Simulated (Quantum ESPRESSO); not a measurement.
# Energy and gap at +3 % biaxial strain: 1T-PtSSe, 1 layer

How the rows were computed: Quantum ESPRESSO 7.5 driven by ASE, PBE, GBRV ultrasoft, ESM (bc1); atomic heights clamped; cell area 11.604 Å² at zero strain.

| strain (%) | energy (meV a cell) | gap on the mesh (eV) |
| --- | --- | --- |
| −3 | 115.45 | 1.646 |
| −1.5 | 26.90 | 1.583 |
| 0 | 0.00 | 1.518 |
| +1.5 | 27.50 | 1.440 |

To predict: What are energy and gap at +3 %, and how stiff is the sheet?

**Worked estimate.** About zero, E'' = (26.90 + 27.50 − 2 × 0.00)/1.5² = 24.18 meV per %² and E' = (27.50 − 26.90)/3 = 0.20 meV per %. With E = A K ε², where K = (C11 + C22)/2 + C12 (C11 + C12 for a hexagonal sheet), K = 24.18 × 10/(2 × 11.604) × 16.02 = 167 N/m. The parabola gives E(+3 %) = 0.00 + 3 × (0.20) + 4.5 × 24.18 = 109.4 meV. Continuing the last slope, the gap is 2 × 1.440 − 1.518 = 1.362 eV.

**Check.** E = 102.6 meV and the gap 1.359 eV. The parabola misses by +6.8 meV, too high, since bonds soften under tension. The gap's line misses by +0.003 eV.

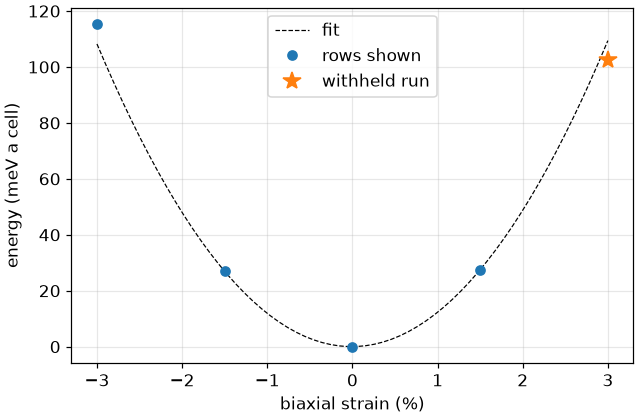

The rows shown, the fit and the withheld run.

**Limits.** Clamped heights stiffen sheets with several planes. Semilocal gap, no spin-orbit coupling.

The run (Quantum ESPRESSO, whole script of 5 runs, PBE, PtSeS, k-mesh 12×12×1, cutoff 40 Ry) took 5.7 min on 2 MPI ranks of Arm Neoverse V2, shared host.
